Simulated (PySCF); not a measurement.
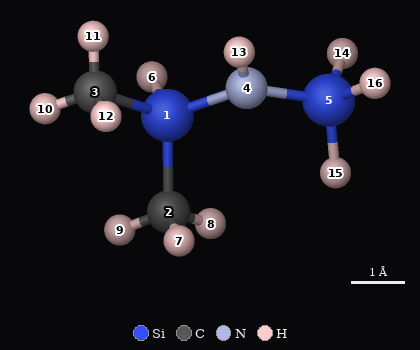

Figure 1. The starting structure (ball-and-stick view, seen at a tilt; atoms are numbered from 1 in the order of the input). Bond lengths as drawn: C–H 1.06 to 1.10 Å, C–Si 1.89 to 1.93 Å, H–N 1.00 Å, H–Si 1.45 to 1.50 Å and N–Si 1.71 to 1.75 Å.

Geometry relaxation, with input and output: C2H11NSi2

C2H11NSi2, SMILES C[SiH](C)N[SiH3], computed with PBE0-D3(BJ)/def2-SVP geometry optimisation, gas phase (PySCF 2.14.0).

Input:
```
{"job": {"xc": "PBE0", "basis": "def2-SVP", "d3": "d3bj", "grid": 2, "kind": "geom", "shake": 0.01}, "charge": 0, "multiplicity": 1}
Si    -0.555562     0.347243    -0.320206
C     -1.223632    -1.415617    -0.274945
C     -1.550912     1.485875     0.871183
N      1.117673     0.389513     0.187888
Si     2.435312    -0.510636    -0.427928
H     -0.707847     0.905626    -1.699634
H     -1.133390    -1.835120     0.725383
H     -0.630177    -2.040378    -0.946228
H     -2.260011    -1.461072    -0.559134
H     -2.592777     1.491069     0.655992
H     -1.190360     2.511960     0.835981
H     -1.416708     1.156252     1.914617
H      1.306676     1.196045     0.742714
H      2.874384     0.013560    -1.709484
H      2.019099    -1.907725    -0.563901
H      3.496779    -0.337910     0.589848
```

The first line tells a small driver script what to run in PySCF; the rest is the geometry in Å.

Command:
```bash
OMP_NUM_THREADS=1 python <driver script> task.json out
```

The program's output:
```
step   0  E = -715.93977089  max force = 0.032972
step   1  E = -715.94615687  max force = 0.004161
step   2  E = -715.94644111  max force = 0.001419
step   3  E = -715.94648561  max force = 0.000731
step   4  E = -715.94650586  max force = 0.000493
step   5  E = -715.94653176  max force = 0.000745
step   6  E = -715.94655643  max force = 0.000955
step   7  E = -715.94659389  max force = 0.000936
step   8  E = -715.94663769  max force = 0.001007
step   9  E = -715.94668231  max force = 0.000974
step  10  E = -715.94670477  max force = 0.000456
step  11  E = -715.94670837  max force = 0.000241
optimisation converged
```

Trajectory as extended XYZ (Å, eV, eV/Å), 12 frames, from step=0 to step=11:
```
16
Properties=species:S:1:pos:R:3:forces:R:3 step=0 energy=-19481.71347
Si   -0.5556    0.3472   -0.3202   -0.7346   0.4004   0.6530
C    -1.2236   -1.4156   -0.2750    0.9071   0.5483   0.0612
C    -1.5509    1.4859    0.8712    1.6955  -0.7755   0.1019
N     1.1177    0.3895    0.1879   -1.2891  -0.3406  -0.2330
Si    2.4353   -0.5106   -0.4279    0.1205   0.2986   0.7316
H    -0.7078    0.9056   -1.6996   -0.0394  -0.0595  -0.1448
H    -1.1334   -1.8351    0.7254    0.0894  -0.1131   0.4361
H    -0.6302   -2.0404   -0.9462    0.0251  -0.2690  -0.2391
H    -2.2600   -1.4611   -0.5591   -0.8257  -0.0115  -0.3700
H    -2.5928    1.4911    0.6560   -1.3222  -0.0364  -0.3569
H    -1.1904    2.5120    0.8360    0.1494   0.4663  -0.1655
H    -1.4167    1.1562    1.9146   -0.0381  -0.1315  -0.0237
H     1.3067    1.1961    0.7427    0.4075   0.6742   0.5051
H     2.8744    0.0136   -1.7095    0.4573   0.1048  -0.8424
H     2.0191   -1.9077   -0.5639   -0.0267  -0.5747  -0.1310
H     3.4968   -0.3379    0.5898    0.4239  -0.1809   0.0173
16
Properties=species:S:1:pos:R:3:forces:R:3 step=1 energy=-19481.88724
Si   -0.6228    0.3409   -0.3242    0.0663  -0.1615  -0.1342
C    -1.1157   -1.4633   -0.4528   -0.1352   0.0107   0.1520
C    -1.6077    1.2869    0.9616   -0.1190   0.1112  -0.0715
N     1.0592    0.4323    0.1582    0.0895   0.1899   0.0984
Si    2.4543   -0.4193   -0.4255    0.0503  -0.2140  -0.0921
H    -0.8498    0.9514   -1.6823   -0.0108   0.0730   0.0956
H    -1.0136   -1.9508    0.5300   -0.0073  -0.0330  -0.0145
H    -0.4945   -2.0210   -1.1699    0.0107   0.0507  -0.0278
H    -2.1670   -1.5548   -0.7749    0.0609   0.0036   0.0062
H    -2.6874    1.2708    0.7369    0.0574  -0.0183  -0.0151
H    -1.2988    2.3460    0.9833   -0.0068  -0.0388  -0.0059
H    -1.4659    0.8752    1.9718    0.0403  -0.0680   0.0063
H     1.2822    1.2674    0.6969   -0.0092  -0.0291  -0.0383
H     2.9811    0.0555   -1.7475   -0.0189   0.0512   0.0029
H     2.1005   -1.8628   -0.6039    0.0177   0.0357   0.0158
H     3.5789   -0.3039    0.5568   -0.0860   0.0368   0.0221
16
Properties=species:S:1:pos:R:3:forces:R:3 step=2 energy=-19481.89498
Si   -0.6111    0.3405   -0.3224    0.0452  -0.0443  -0.0079
C    -1.1150   -1.4604   -0.4395   -0.0277   0.0018   0.0730
C    -1.6098    1.2820    0.9517   -0.0599   0.0573   0.0115
N     1.0701    0.4404    0.1669   -0.0300   0.0303  -0.0127
Si    2.4494   -0.4268   -0.4339    0.0578  -0.0428  -0.0117
H    -0.8384    0.9688   -1.6687   -0.0007   0.0207   0.0066
H    -1.0155   -1.9539    0.5405    0.0068  -0.0016  -0.0164
H    -0.4940   -2.0132   -1.1605   -0.0025   0.0009  -0.0200
H    -2.1641   -1.5475   -0.7645    0.0093   0.0096  -0.0084
H    -2.6853    1.2586    0.7145    0.0116  -0.0143  -0.0077
H    -1.3055    2.3411    0.9807   -0.0031  -0.0091   0.0097
H    -1.4706    0.8589    1.9587    0.0062  -0.0170  -0.0058
H     1.2979    1.2752    0.7023    0.0006  -0.0152  -0.0282
H     2.9687    0.0622   -1.7540   -0.0078   0.0092   0.0030
H     2.0910   -1.8670   -0.6115   -0.0040   0.0132   0.0028
H     3.5650   -0.3084    0.5542   -0.0018   0.0014   0.0123
16
Properties=species:S:1:pos:R:3:forces:R:3 step=3 energy=-19481.89619
Si   -0.6122    0.3386   -0.3261    0.0343  -0.0091   0.0176
C    -1.1288   -1.4585   -0.4351    0.0143  -0.0020   0.0110
C    -1.6097    1.2795    0.9523    0.0106   0.0073   0.0132
N     1.0735    0.4354    0.1501   -0.0376  -0.0020  -0.0196
Si    2.4647   -0.4275   -0.4338   -0.0129   0.0045   0.0030
H    -0.8477    0.9754   -1.6665    0.0010  -0.0029  -0.0117
H    -1.0226   -1.9563    0.5416    0.0067   0.0038  -0.0048
H    -0.5190   -2.0120   -1.1655   -0.0048  -0.0078  -0.0077
H    -2.1805   -1.5366   -0.7520   -0.0099   0.0040  -0.0045
H    -2.6844    1.2525    0.7145   -0.0041  -0.0103  -0.0087
H    -1.3071    2.3384    0.9874   -0.0029   0.0028   0.0112
H    -1.4672    0.8477    1.9555   -0.0072   0.0017  -0.0021
H     1.3001    1.2729    0.6801    0.0096   0.0250   0.0019
H     2.9908    0.0634   -1.7505    0.0030  -0.0027   0.0048
H     2.1177   -1.8698   -0.6064   -0.0075  -0.0075  -0.0047
H     3.5654   -0.2927    0.5687    0.0074  -0.0049   0.0010
16
Properties=species:S:1:pos:R:3:forces:R:3 step=4 energy=-19481.89674
Si   -0.6084    0.3425   -0.3250   -0.0015   0.0158   0.0253
C    -1.1220   -1.4554   -0.4335    0.0157  -0.0047  -0.0171
C    -1.6130    1.2786    0.9531    0.0227  -0.0104  -0.0015
N     1.0762    0.4425    0.1500   -0.0099  -0.0040  -0.0123
Si    2.4609   -0.4311   -0.4345   -0.0105   0.0081   0.0182
H    -0.8449    0.9790   -1.6660   -0.0005  -0.0064  -0.0053
H    -1.0126   -1.9540    0.5421    0.0037   0.0005   0.0024
H    -0.5138   -2.0078   -1.1667   -0.0090  -0.0033   0.0007
H    -2.1742   -1.5334   -0.7490   -0.0074   0.0016   0.0031
H    -2.6863    1.2447    0.7101   -0.0057  -0.0032  -0.0050
H    -1.3167    2.3389    0.9939   -0.0028   0.0018   0.0055
H    -1.4725    0.8435    1.9552   -0.0070   0.0017   0.0002
H     1.3064    1.2824    0.6753    0.0059   0.0133  -0.0079
H     2.9872    0.0531   -1.7534    0.0050  -0.0019   0.0019
H     2.1018   -1.8712   -0.6028   -0.0025  -0.0028  -0.0041
H     3.5649   -0.3019    0.5657    0.0037  -0.0062  -0.0042
16
Properties=species:S:1:pos:R:3:forces:R:3 step=5 energy=-19481.89744
Si   -0.6046    0.3505   -0.3251   -0.0337   0.0155   0.0119
C    -1.1133   -1.4491   -0.4333    0.0119  -0.0029  -0.0383
C    -1.6159    1.2748    0.9567    0.0168  -0.0241  -0.0085
N     1.0803    0.4563    0.1419    0.0319   0.0026   0.0042
Si    2.4571   -0.4367   -0.4327   -0.0137  -0.0020   0.0219
H    -0.8492    0.9854   -1.6659   -0.0013  -0.0026   0.0046
H    -0.9926   -1.9504    0.5393   -0.0013  -0.0039   0.0077
H    -0.5142   -1.9993   -1.1756   -0.0066   0.0025   0.0062
H    -2.1690   -1.5261   -0.7385   -0.0012  -0.0008   0.0142
H    -2.6876    1.2292    0.7072   -0.0040   0.0100   0.0028
H    -1.3316    2.3378    1.0083   -0.0014   0.0010  -0.0033
H    -1.4765    0.8326    1.9557   -0.0038   0.0016   0.0020
H     1.3168    1.3031    0.6536   -0.0016   0.0009  -0.0182
H     2.9906    0.0293   -1.7549    0.0056   0.0022  -0.0015
H     2.0797   -1.8737   -0.5889    0.0035   0.0032  -0.0024
H     3.5629   -0.3131    0.5666   -0.0012  -0.0034  -0.0034
16
Properties=species:S:1:pos:R:3:forces:R:3 step=6 energy=-19481.89812
Si   -0.6033    0.3596   -0.3276   -0.0452   0.0018  -0.0015
C    -1.1057   -1.4421   -0.4360    0.0079   0.0001  -0.0396
C    -1.6168    1.2690    0.9630    0.0014  -0.0310  -0.0104
N     1.0843    0.4728    0.1254    0.0491   0.0083   0.0152
Si    2.4544   -0.4434   -0.4281   -0.0136  -0.0104   0.0174
H    -0.8626    0.9941   -1.6660   -0.0004   0.0050   0.0113
H    -0.9661   -1.9481    0.5318   -0.0036  -0.0052   0.0075
H    -0.5216   -1.9886   -1.1927   -0.0016   0.0064   0.0069
H    -2.1672   -1.5183   -0.7213    0.0029  -0.0027   0.0184
H    -2.6877    1.2135    0.7108   -0.0012   0.0191   0.0089
H    -1.3444    2.3343    1.0262    0.0035   0.0012  -0.0100
H    -1.4756    0.8181    1.9578    0.0014   0.0023   0.0023
H     1.3271    1.3304    0.6162   -0.0066  -0.0046  -0.0222
H     3.0015   -0.0030   -1.7534    0.0042   0.0046  -0.0026
H     2.0595   -1.8776   -0.5661    0.0056   0.0059  -0.0010
H     3.5573   -0.3202    0.5745   -0.0036  -0.0008  -0.0009
16
Properties=species:S:1:pos:R:3:forces:R:3 step=7 energy=-19481.89914
Si   -0.6052    0.3739   -0.3343   -0.0419  -0.0230  -0.0160
C    -1.0944   -1.4318   -0.4445   -0.0004   0.0037  -0.0230
C    -1.6144    1.2583    0.9760   -0.0279  -0.0301  -0.0088
N     1.0884    0.5005    0.0901    0.0481   0.0136   0.0229
Si    2.4489   -0.4551   -0.4172   -0.0065  -0.0192   0.0078
H    -0.8948    1.0112   -1.6651    0.0027   0.0164   0.0160
H    -0.9164   -1.9473    0.5120   -0.0034  -0.0044   0.0034
H    -0.5397   -1.9686   -1.2294    0.0059   0.0098   0.0033
H    -2.1664   -1.5088   -0.6877    0.0067  -0.0054   0.0154
H    -2.6859    1.1934    0.7267    0.0032   0.0248   0.0145
H    -1.3563    2.3259    1.0560    0.0130   0.0014  -0.0157
H    -1.4656    0.7932    1.9632    0.0094   0.0037   0.0021
H     1.3408    1.3785    0.5386   -0.0092  -0.0058  -0.0215
H     3.0234   -0.0634   -1.7462    0.0004   0.0062  -0.0027
H     2.0280   -1.8847   -0.5187    0.0051   0.0065   0.0004
H     3.5425   -0.3247    0.5948   -0.0050   0.0019   0.0018
16
Properties=species:S:1:pos:R:3:forces:R:3 step=8 energy=-19481.90033
Si   -0.6115    0.3866   -0.3431   -0.0218  -0.0407  -0.0209
C    -1.0839   -1.4234   -0.4579   -0.0100   0.0055   0.0054
C    -1.6079    1.2472    0.9920   -0.0518  -0.0182  -0.0044
N     1.0894    0.5276    0.0477    0.0231   0.0158   0.0221
Si    2.4409   -0.4674   -0.4022    0.0043  -0.0210  -0.0022
H    -0.9355    1.0318   -1.6617    0.0066   0.0227   0.0140
H    -0.8602   -1.9502    0.4830   -0.0010  -0.0016  -0.0030
H    -0.5626   -1.9456   -1.2744    0.0115   0.0101  -0.0029
H    -2.1659   -1.5055   -0.6505    0.0077  -0.0070   0.0044
H    -2.6822    1.1821    0.7541    0.0074   0.0198   0.0147
H    -1.3550    2.3151    1.0846    0.0206   0.0005  -0.0152
H    -1.4463    0.7692    1.9709    0.0146   0.0046   0.0013
H     1.3504    1.4279    0.4441   -0.0059  -0.0024  -0.0158
H     3.0452   -0.1317   -1.7335   -0.0036   0.0055  -0.0018
H     1.9963   -1.8918   -0.4600    0.0024   0.0040   0.0011
H     3.5219   -0.3212    0.6214   -0.0040   0.0025   0.0032
16
Properties=species:S:1:pos:R:3:forces:R:3 step=9 energy=-19481.90154
Si   -0.6202    0.3920   -0.3492    0.0056  -0.0364  -0.0149
C    -1.0778   -1.4210   -0.4711   -0.0140   0.0044   0.0275
C    -1.6007    1.2412    1.0044   -0.0501  -0.0007   0.0024
N     1.0861    0.5429    0.0177   -0.0115   0.0091   0.0141
Si    2.4325   -0.4761   -0.3891    0.0124  -0.0124  -0.0094
H    -0.9665    1.0483   -1.6562    0.0060   0.0177   0.0056
H    -0.8205   -1.9568    0.4562    0.0021   0.0017  -0.0073
H    -0.5770   -1.9278   -1.3096    0.0105   0.0057  -0.0069
H    -2.1646   -1.5121   -0.6284    0.0045  -0.0050  -0.0081
H    -2.6791    1.1867    0.7830    0.0083   0.0059   0.0076
H    -1.3395    2.3071    1.0984    0.0191  -0.0012  -0.0072
H    -1.4263    0.7579    1.9785    0.0128   0.0040   0.0002
H     1.3515    1.4587    0.3734    0.0014   0.0041  -0.0083
H     3.0550   -0.1803   -1.7218   -0.0046   0.0019   0.0001
H     1.9754   -1.8970   -0.4134   -0.0009   0.0002   0.0016
H     3.5046   -0.3130    0.6415   -0.0018   0.0012   0.0031
16
Properties=species:S:1:pos:R:3:forces:R:3 step=10 energy=-19481.90215
Si   -0.6266    0.3910   -0.3505    0.0161  -0.0101  -0.0042
C    -1.0760   -1.4231   -0.4783   -0.0084   0.0012   0.0215
C    -1.5976    1.2411    1.0100   -0.0195   0.0075   0.0048
N     1.0814    0.5458    0.0093   -0.0234  -0.0053   0.0082
Si    2.4268   -0.4803   -0.3831    0.0091   0.0003  -0.0084
H    -0.9773    1.0568   -1.6515   -0.0003   0.0049  -0.0016
H    -0.8072   -1.9632    0.4431    0.0030   0.0025  -0.0050
H    -0.5762   -1.9189   -1.3240    0.0040  -0.0001  -0.0041
H    -2.1629   -1.5226   -0.6281    0.0010  -0.0005  -0.0116
H    -2.6786    1.1989    0.8013    0.0040  -0.0044  -0.0006
H    -1.3224    2.3044    1.0974    0.0074  -0.0013   0.0016
H    -1.4148    0.7597    1.9834    0.0052   0.0020  -0.0004
H     1.3478    1.4678    0.3475    0.0057   0.0069  -0.0041
H     3.0515   -0.1993   -1.7181   -0.0021  -0.0018   0.0012
H     1.9680   -1.9006   -0.3918   -0.0022  -0.0018   0.0015
H     3.4972   -0.3071    0.6477    0.0003   0.0000   0.0012
16
Properties=species:S:1:pos:R:3:forces:R:3 step=11 energy=-19481.90225
Si   -0.6276    0.3907   -0.3498    0.0082   0.0030  -0.0012
C    -1.0757   -1.4233   -0.4797   -0.0031  -0.0001   0.0077
C    -1.5975    1.2421    1.0112   -0.0019   0.0042   0.0021
N     1.0802    0.5454    0.0103   -0.0124  -0.0073   0.0073
Si    2.4251   -0.4817   -0.3823    0.0031   0.0020  -0.0034
H    -0.9770    1.0587   -1.6501   -0.0022   0.0004  -0.0010
H    -0.8077   -1.9644    0.4412    0.0003   0.0008  -0.0014
H    -0.5723   -1.9165   -1.3250    0.0018  -0.0011  -0.0008
H    -2.1617   -1.5249   -0.6335    0.0001   0.0006  -0.0069
H    -2.6789    1.2020    0.8047    0.0007  -0.0037  -0.0013
H    -1.3184    2.3045    1.0968    0.0008  -0.0006   0.0021
H    -1.4128    0.7616    1.9848    0.0014   0.0004  -0.0003
H     1.3474    1.4684    0.3454    0.0042   0.0041  -0.0041
H     3.0467   -0.2041   -1.7194   -0.0007  -0.0017   0.0003
H     1.9660   -1.9020   -0.3862   -0.0007  -0.0012   0.0010
H     3.4973   -0.3059    0.6461    0.0005   0.0002  -0.0002
```

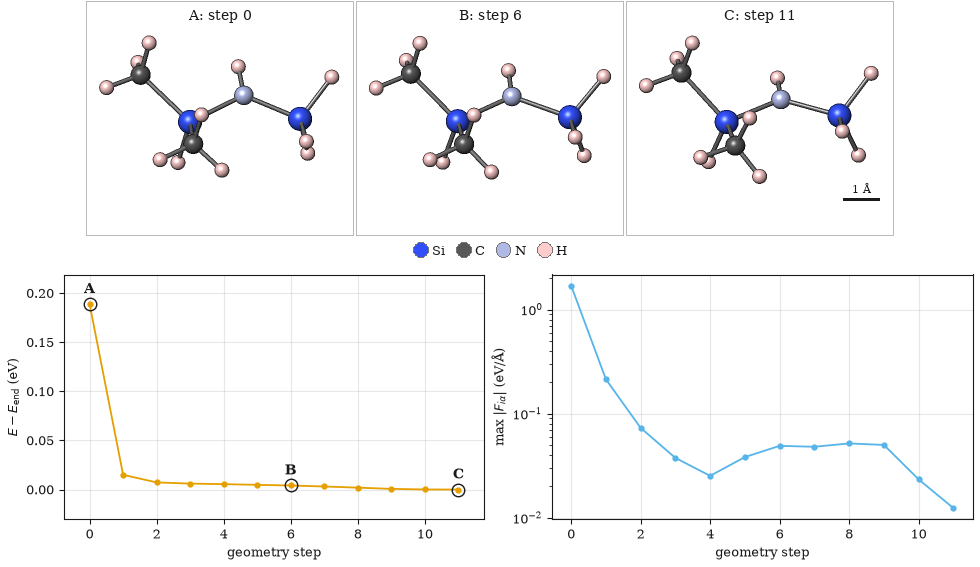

Figure 2. Frames of the relaxation (ball-and-stick view, seen at a tilt) above the curves, on which the letters mark them (steps are counted from 0).

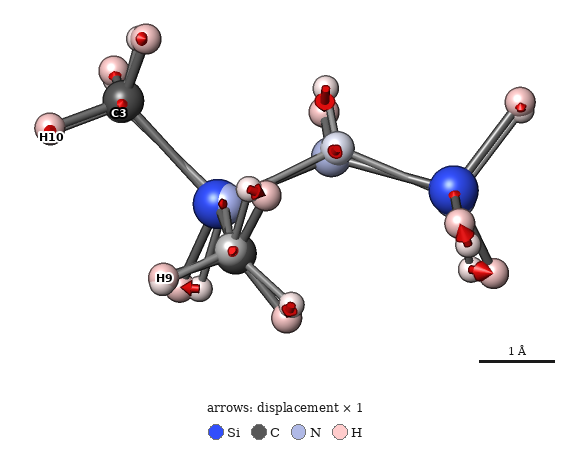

Figure 3. Start (faint) and end (solid) with the displacements as red arrows, at true length (ball-and-stick view, seen at a tilt). The two geometries are laid on each other by the best rigid fit. The atom that moves furthest after the best rigid fit is H13 (0.54 Å). By element the largest moves are H 0.54 Å, N 0.24 Å, Si 0.13 Å, C 0.13 Å. Among the contacts that change: Si1–C3 1.925 → 1.876 Å, Si5–H14 1.453 → 1.500 Å, C3–H10 1.064 → 1.102 Å, Si5–H15 1.464 → 1.493 Å. Among the angles that change: N4–Si5–H16 104.1° → 109.3°, Si5–N4–H13 118.7° → 114.0°, H14–Si5–H16 110.3° → 107.1°. After 11 geometry steps the energy has fallen by 0.189 eV. The largest force component goes from 1.7 to 0.012 eV/Å. (Atoms are counted from 1 in the order of the input.)

Results in brief:

| quantity | value |
| --- | --- |
| outcome | converged |
| total energy | −715.946708 hartree |
| dipole moment | 1.05 D |
| point group | C1 |
| hardware | 1 CPU thread, shared host |
| wall time | 62 s |
| peak memory | 0.76 GiB |

Hardware: one thread of AMD EPYC 9R45. The machine was shared with other jobs.
